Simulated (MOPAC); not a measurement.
# Frequency calculation, with input and output: SiNHF3 (part 1 of 2)

- system: SiNHF3, multiplicity 2, SMILES [NH][Si](F)(F)F
- method: PM7, unrestricted, dispersion built in (MOPAC 23.2.5)

The geometry was optimised with PM7.

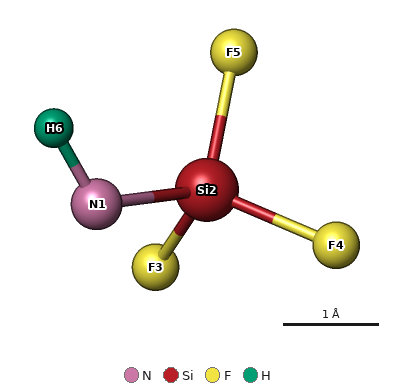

*The structure (ball-and-stick view, seen at a tilt; atoms are numbered from 1 in the order of the input).*

Bond lengths as drawn: F–Si 1.56 Å, H–N 1.01 Å and N–Si 1.77 Å.

Input (f3hnsi.mop)
```
PM7 CHARGE=0 FORCE DOUBLET THERMO UHF THREADS=1 AUX(PRECISION=6)
job F3HNSi

N     -1.067825 1     0.457027 1     0.750153 1
Si     0.200931 1    -0.111294 1    -0.343430 1
F     -0.099931 1     0.445506 1    -1.765800 1
F      0.169878 1    -1.667792 1    -0.354542 1
F      1.665216 1     0.309084 1     0.005260 1
H     -0.863971 1     1.015810 1     1.562031 1
```

Machine: 1 thread of AMD EPYC (Zen 3), 24 GiB of memory available, shared host.

Launched with:
```bash
mopac f3hnsi.mop
```

Output
```
MOPAC v23.2.5
PM7 CALCULATION RESULTS

 *  PM7        - The PM7 Hamiltonian to be used
 *  DOUBLET    - SPIN STATE DEFINED AS A DOUBLET
 *  UHF        - UNRESTRICTED HARTREE-FOCK CALCULATION
 *
 *
 *
 *                 CHARGE ON SYSTEM = 0
 *
 *
 *
 *  FORCE      - FORCE CALCULATION SPECIFIED
 *  THREADS=1  - MULTI-THREADING NOT USED
 *  AUX        - OUTPUT AUXILIARY INFORMATION
 *  THERMO     - THERMODYNAMIC QUANTITIES TO BE CALCULATED
PM7 CHARGE=0 FORCE DOUBLET THERMO UHF THREADS=1 AUX(PRECISION=6)
 job F3HNSi

   ATOM   CHEMICAL          X               Y               Z
  NUMBER   SYMBOL      (ANGSTROMS)     (ANGSTROMS)     (ANGSTROMS)

     1       N         -1.06782500  *   0.45702700  *   0.75015300  *
     2      Si          0.20093100  *  -0.11129400  *  -0.34343000  *
     3       F         -0.09993100  *   0.44550600  *  -1.76580000  *
     4       F          0.16987800  *  -1.66779200  *  -0.35454200  *
     5       F          1.66521600  *   0.30908400  *   0.00526000  *
     6       H         -0.86397100  *   1.01581000  *   1.56203100  *

          CARTESIAN COORDINATES

    NO.       ATOM           X           Y           Z

     1         N         -1.0678      0.4570      0.7502
     2        Si          0.2009     -0.1113     -0.3434
     3         F         -0.0999      0.4455     -1.7658
     4         F          0.1699     -1.6678     -0.3545
     5         F          1.6652      0.3091      0.0053
     6         H         -0.8640      1.0158      1.5620

           Empirical Formula: H N Si F3  =     6 atoms

      MOLECULAR POINT GROUP   :   Cs

 DOUBLET STATE CALCULATION

          UHF CALCULATION, NO. OF ALPHA ELECTRONS =   16
                           NO. OF BETA  ELECTRONS =   15

          HEAT OF FORMATION =    -244.212760 KCALS/MOLE

          CARTESIAN COORDINATE DERIVATIVES

   NUMBER  ATOM         X            Y            Z

     1       N      0.018413     0.022292     0.003386
     2      Si     -0.020465     0.007287    -0.031121
     3       F      0.005401    -0.003142    -0.006365
     4       F      0.007931     0.003461    -0.002187
     5       F      0.000129    -0.007368     0.025050
     6       H     -0.011411    -0.022532     0.011236

 DIPOLE           X         Y         Z       TOTAL
 POINT-CHG.    -2.192    -0.535     0.894     2.427
 HYBRID         0.775    -0.280     0.471     0.949
 SUM           -1.417    -0.816     1.365     2.130

          GRADIENT NORM =   0.06239

          MOLECULAR WEIGHT =  100.10

          ROTATIONAL CONSTANTS IN CM(-1)

          A =    0.14039789   B =    0.13363611   C =    0.12953072

           PRINCIPAL MOMENTS OF INERTIA IN UNITS OF 10**(-40)*GRAM-CM**2

          A =      199.3816   B =      209.4700   C =      216.1090

          ORIENTATION OF MOLECULE IN FORCE CALCULATION

    NO.       ATOM         X         Y         Z

     1          N      -1.8149   -0.0047    0.0080
     2         Si      -0.0461   -0.0047    0.0080
     3          F       0.4386    1.4748    0.0080
     4          F       0.4386   -0.7323   -1.2802
     5          F       0.6536   -0.7087    1.2152
     6          H      -2.3501   -0.4410    0.7401

    FIRST DERIVATIVES WILL BE USED IN THE CALCULATION OF SECOND DERIVATIVES

          ESTIMATED TIME TO COMPLETE CALCULATION =        0.28 SECONDS

    FOR POINT-GROUP Cs   THERE ARE   2 UNIQUE SYMMETRY FUNCTIONS.

 STEP:   1 TIME =     0.01 SECS, INTEGRAL =      0.01 TIME LEFT: 172799.98
 STEP:   2 TIME =     0.01 SECS, INTEGRAL =      0.02 TIME LEFT: 172799.98
 STEP:   3 TIME =     0.02 SECS, INTEGRAL =      0.03 TIME LEFT: 172799.96
 STEP:   4 TIME =     0.01 SECS, INTEGRAL =      0.04 TIME LEFT: 172799.95
 STEP:   5 TIME =     0.01 SECS, INTEGRAL =      0.05 TIME LEFT: 172799.95
 STEP:   6 TIME =     0.01 SECS, INTEGRAL =      0.05 TIME LEFT: 172799.94
 STEP:   7 TIME =     0.01 SECS, INTEGRAL =      0.06 TIME LEFT: 172799.93
 STEP:   8 TIME =     0.01 SECS, INTEGRAL =      0.07 TIME LEFT: 172799.92
 STEP:   9 TIME =     0.01 SECS, INTEGRAL =      0.08 TIME LEFT: 172799.91
 STEP:  10                       INTEGRAL =      0.08 TIME LEFT: 172799.91
 STEP:  11                       INTEGRAL =      0.08 TIME LEFT: 172799.91
 STEP:  12                       INTEGRAL =      0.08 TIME LEFT: 172799.91
 STEP:  13 TIME =     0.01 SECS, INTEGRAL =      0.09 TIME LEFT: 172799.91
 STEP:  14 TIME =     0.01 SECS, INTEGRAL =      0.09 TIME LEFT: 172799.90
 STEP:  15 TIME =     0.01 SECS, INTEGRAL =      0.10 TIME LEFT: 172799.89
 STEP:  16 TIME =     0.01 SECS, INTEGRAL =      0.11 TIME LEFT: 172799.88
 STEP:  17 TIME =     0.01 SECS, INTEGRAL =      0.12 TIME LEFT: 172799.88
 STEP:  18 TIME =     0.01 SECS, INTEGRAL =      0.12 TIME LEFT: 172799.87

(To convert to Hartree/Bohr^2, multiply by (10^(-21) x N x a0^2)/(4.184 x 627.51) =  0.0642)

           FORCE MATRIX IN MILLIDYNES/ANGSTROM

                  N  1      Si  2       F  3       F  4       F  5       H  6
 ------------------------------------------------------------------------------
     N    1   6.456402
    Si    2   3.273901  12.826364
     F    3   0.307069   5.311368   5.797681
     F    4   0.302345   5.313298   0.284299   5.797681
     F    5   0.377720   5.182339   0.317162   0.317220   5.706443
     H    6   3.851494   0.681397   0.026321   0.026135   0.056145   4.144666

          HEAT OF FORMATION =    -244.212760 KCALS/MOLE

          ZERO POINT ENERGY      12.293 KCAL/MOL

           NORMAL COORDINATE ANALYSIS (Total motion = 1 Angstrom)

   Root No.       1         2         3         4         5         6         7         8

                 1 A"      1 A'      2 A"      3 A"      2 A'      3 A'      4 A'      5 A'

                 129.1     195.4     234.9     277.7     285.2     306.5     721.3     823.5

           1    0.0000    0.0103   -0.0006   -0.0009   -0.0070    0.1639    0.2774   -0.0578
           2   -0.0052    0.0917    0.1568    0.2220    0.0618    0.0174   -0.0224    0.0299
           3   -0.0030   -0.1569    0.0911    0.1298   -0.1065   -0.0291    0.0392   -0.0521
           4    0.0000   -0.0042   -0.0001    0.0006   -0.0177    0.1610   -0.0405    0.0692
           5   -0.0083   -0.0043    0.0132   -0.1507   -0.0645   -0.0043   -0.0016    0.0088
           6   -0.0048    0.0074    0.0077   -0.0878    0.1105    0.0085    0.0024   -0.0147
           7   -0.0459   -0.0750   -0.1136   -0.1014   -0.0271   -0.1385   -0.0316   -0.0351
           8    0.0085    0.0213    0.0503   -0.1215   -0.0648    0.0988   -0.0989   -0.0951
           9   -0.0046    0.1334   -0.0759    0.0889   -0.1303   -0.0177   -0.0001    0.0005
          10    0.0459   -0.0748    0.1136    0.1015   -0.0276   -0.1377   -0.0313   -0.0354
          11    0.0005   -0.1267   -0.0405    0.0179    0.1454   -0.0339    0.0487    0.0464
          12    0.0098    0.0469    0.0816   -0.1493   -0.0082   -0.0953    0.0862    0.0828
          13    0.0001    0.1563    0.0004   -0.0004    0.0969   -0.0908   -0.0725   -0.0155
          14   -0.0320    0.0365   -0.1283    0.1634   -0.0376   -0.0725    0.0617    0.0224
          15   -0.0187   -0.0623   -0.0746    0.0949    0.0654    0.1237   -0.1057   -0.0384
          16   -0.0030   -0.1512    0.0012    0.0003   -0.2057    0.1548   -0.1777    0.4936
          17    0.7375    0.1459   -0.3143   -0.0146    0.1279    0.0201    0.1378   -0.1664
          18    0.4293   -0.2511   -0.1831   -0.0077   -0.2218   -0.0341   -0.2395    0.2889

   Root No.       9        10        11        12

                 6 A'      4 A"      7 A'      8 A'

                 949.5     969.2     989.6    2717.1

           1   -0.1036    0.0000    0.0772    0.0374
           2   -0.0099   -0.0027    0.0292    0.0263
           3    0.0166   -0.0011   -0.0496   -0.0450
           4    0.1134   -0.0012   -0.0801    0.0012
           5   -0.0934    0.3019   -0.0349    0.0006
           6    0.1613    0.1757    0.0594   -0.0010
           7    0.0179   -0.0969    0.0173   -0.0002
           8    0.0595   -0.2958    0.0528   -0.0002
           9   -0.0022   -0.0012   -0.0018    0.0001
          10    0.0181    0.0983    0.0175   -0.0001
          11   -0.0278   -0.1465   -0.0243    0.0002
          12   -0.0526   -0.2564   -0.0468    0.0002
          13   -0.1122    0.0004   -0.0043   -0.0000
          14    0.1107   -0.0030    0.0101    0.0000
          15   -0.1907   -0.0019   -0.0175   -0.0002
          16   -0.2833    0.0002    0.5838   -0.5467
          17    0.0557    0.0184   -0.1598   -0.3822
          18   -0.0971    0.0114    0.2785    0.6527

           MASS-WEIGHTED COORDINATE ANALYSIS (NORMAL COORDINATES)

   Root No.       1         2         3         4         5         6         7         8

                 1 A"      1 A'      2 A"      3 A"      2 A'      3 A'      4 A'      5 A'

                 129.1     195.4     234.9     277.7     285.2     306.5     721.3     823.5

           1    0.0001    0.0270   -0.0018   -0.0017   -0.0188    0.3661    0.7242   -0.2131
           2   -0.0212    0.2401    0.4345    0.4313    0.1673    0.0388   -0.0585    0.1104
           3   -0.0122   -0.4107    0.2525    0.2521   -0.2883   -0.0649    0.1023   -0.1922
           4    0.0002   -0.0154   -0.0002    0.0017   -0.0679    0.5093   -0.1496    0.3615
           5   -0.0479   -0.0160    0.0518   -0.4146   -0.2471   -0.0136   -0.0058    0.0462
           6   -0.0279    0.0275    0.0301   -0.2415    0.4238    0.0268    0.0087   -0.0769
           7   -0.2176   -0.2285   -0.3665   -0.2294   -0.0855   -0.3604   -0.0960   -0.1506
           8    0.0404    0.0648    0.1623   -0.2749   -0.2043    0.2572   -0.3006   -0.4083
           9   -0.0216    0.4067   -0.2448    0.2013   -0.4109   -0.0459   -0.0003    0.0021
          10    0.2173   -0.2280    0.3667    0.2296   -0.0871   -0.3584   -0.0951   -0.1521
          11    0.0025   -0.3863   -0.1306    0.0406    0.4584   -0.0882    0.1479    0.1991
          12    0.0465    0.1429    0.2635   -0.3380   -0.0260   -0.2480    0.2619    0.3557
          13    0.0007    0.4765    0.0014   -0.0008    0.3056   -0.2362   -0.2203   -0.0664
          14   -0.1518    0.1112   -0.4139    0.3698   -0.1187   -0.1886    0.1876    0.0961
          15   -0.0884   -0.1898   -0.2407    0.2147    0.2064    0.3218   -0.3215   -0.1651
          16   -0.0032   -0.1062    0.0009    0.0002   -0.1494    0.0927   -0.1244    0.4883
          17    0.8046    0.1024   -0.2336   -0.0076    0.0929    0.0120    0.0965   -0.1646
          18    0.4683   -0.1763   -0.1361   -0.0040   -0.1611   -0.0204   -0.1677    0.2858

   Root No.       9        10        11        12

                 6 A'      4 A"      7 A'      8 A'

                 949.5     969.2     989.6    2717.1

           1   -0.2278    0.0000    0.2866    0.1449
           2   -0.0217   -0.0038    0.1085    0.1017
           3    0.0364   -0.0015   -0.1842   -0.1741
           4    0.3531   -0.0024   -0.4211    0.0066
           5   -0.2909    0.6001   -0.1835    0.0033
           6    0.5023    0.3493    0.3123   -0.0057
           7    0.0459   -0.1584    0.0746   -0.0010
           8    0.1524   -0.4835    0.2282   -0.0011
           9   -0.0056   -0.0020   -0.0076    0.0003
          10    0.0463    0.1608    0.0759   -0.0007
          11   -0.0711   -0.2395   -0.1052    0.0009
          12   -0.1347   -0.4192   -0.2022    0.0009
          13   -0.2874    0.0006   -0.0185   -0.0001
          14    0.2835   -0.0049    0.0436    0.0002
          15   -0.4885   -0.0031   -0.0756   -0.0007
          16   -0.1671    0.0001    0.5814   -0.5674
          17    0.0329    0.0069   -0.1591   -0.3967
          18   -0.0573    0.0043    0.2774    0.6774

          DESCRIPTION OF VIBRATIONS

 VIBRATION          1    1A"         ATOM PAIR     ENERGY CONTRIBUTION    RADIAL
 FREQUENCY           129.09         N 1 -- H 6         +67.1% ( 99.6%)      0.0%
 TRANSITION DIPOLE   0.9783         Si2 -- F 3          +9.8% ( 38.1%)      0.5%
 TRAVEL (Ang.)       0.7757         Si2 -- F 4          +9.8% ( 38.1%)      0.6%
 REDUCED MASS        0.8682         Si2 -- F 5          +7.6% ( 33.6%)      0.0%
 EFFECTIVE MASS      4.7194
 FORCE CONSTANT      0.0085

 VIBRATION          2    1A'         ATOM PAIR     ENERGY CONTRIBUTION    RADIAL
 FREQUENCY           195.41         N 1 -- Si2         +78.5% (161.9%)      0.7%
 TRANSITION DIPOLE   0.6131         Si2 -- F 5          +6.8% ( 47.8%)      0.0%
 TRAVEL (Ang.)       0.2925         N 1 -- H 6          +5.9% ( 44.3%)     98.9%
 REDUCED MASS        4.0340         Si2 -- F 3          +4.4% ( 38.4%)      0.1%
 EFFECTIVE MASS     36.9043
 FORCE CONSTANT      0.0908

 VIBRATION          3    2A"         ATOM PAIR     ENERGY CONTRIBUTION    RADIAL
 FREQUENCY           234.85         N 1 -- H 6         +26.0% ( 46.3%)      0.0%
 TRANSITION DIPOLE   0.9639         Si2 -- F 5         +20.0% ( 40.6%)      0.0%
 TRAVEL (Ang.)       0.2767         N 1 -- Si2         +19.3% ( 39.9%)      0.0%
 REDUCED MASS        3.7493         Si2 -- F 4         +17.4% ( 37.9%)      0.0%
 EFFECTIVE MASS     16.0049         Si2 -- F 3         +17.3% ( 37.8%)      0.0%
 FORCE CONSTANT      0.1218

 VIBRATION          4    3A"         ATOM PAIR     ENERGY CONTRIBUTION    RADIAL
 FREQUENCY           277.74         N 1 -- Si2         +32.1% (127.8%)      0.0%
 TRANSITION DIPOLE   2.4863         Si2 -- F 5         +31.1% (125.7%)      0.0%
 TRAVEL (Ang.)       0.2440         Si2 -- F 3         +17.3% ( 93.9%)      1.4%
 REDUCED MASS        4.0767         Si2 -- F 4         +17.3% ( 93.8%)      1.4%
 EFFECTIVE MASS     20.7801
 FORCE CONSTANT      0.1853

 VIBRATION          5    2A'         ATOM PAIR     ENERGY CONTRIBUTION    RADIAL
 FREQUENCY           285.25         N 1 -- Si2         +36.5% (144.1%)      0.4%
 TRANSITION DIPOLE   1.3021         Si2 -- F 4         +22.9% (114.2%)      0.2%
 TRAVEL (Ang.)       0.2400         Si2 -- F 3         +22.9% (114.1%)      0.2%
 REDUCED MASS        4.1029         Si2 -- F 5         +14.9% ( 91.9%)      1.7%
 EFFECTIVE MASS     27.4032
 FORCE CONSTANT      0.1967

 VIBRATION          6    3A'         ATOM PAIR     ENERGY CONTRIBUTION    RADIAL
 FREQUENCY           306.46         Si2 -- F 3         +23.3% (112.0%)      0.0%
 TRANSITION DIPOLE   1.8483         Si2 -- F 4         +23.3% (111.9%)      0.0%
 TRAVEL (Ang.)       0.2240         Si2 -- F 5         +20.0% (103.6%)      0.1%
 REDUCED MASS        4.3871         N 1 -- Si2         +19.3% (101.8%)     64.7%
 EFFECTIVE MASS     26.1959         N 1 -- H 6         +14.2% ( 87.3%)     46.3%
 FORCE CONSTANT      0.2428

 VIBRATION          7    4A'         ATOM PAIR     ENERGY CONTRIBUTION    RADIAL
 FREQUENCY           721.35         N 1 -- Si2         +44.0% ( 82.2%)     98.5%
 TRANSITION DIPOLE   1.3626         N 1 -- H 6         +33.5% ( 71.7%)      4.3%
 TRAVEL (Ang.)       0.1351         Si2 -- F 5         +10.6% ( 40.3%)     92.3%
 REDUCED MASS        5.1188         Si2 -- F 4          +6.0% ( 30.3%)     77.1%
 EFFECTIVE MASS     16.2970
 FORCE CONSTANT      1.5693
```

The MOPAC run behind this (6 atoms in its input) took 0.16 s of wall time on one thread of AMD EPYC 7B13 (Zen 3). The machine was shared, so the time is rough.
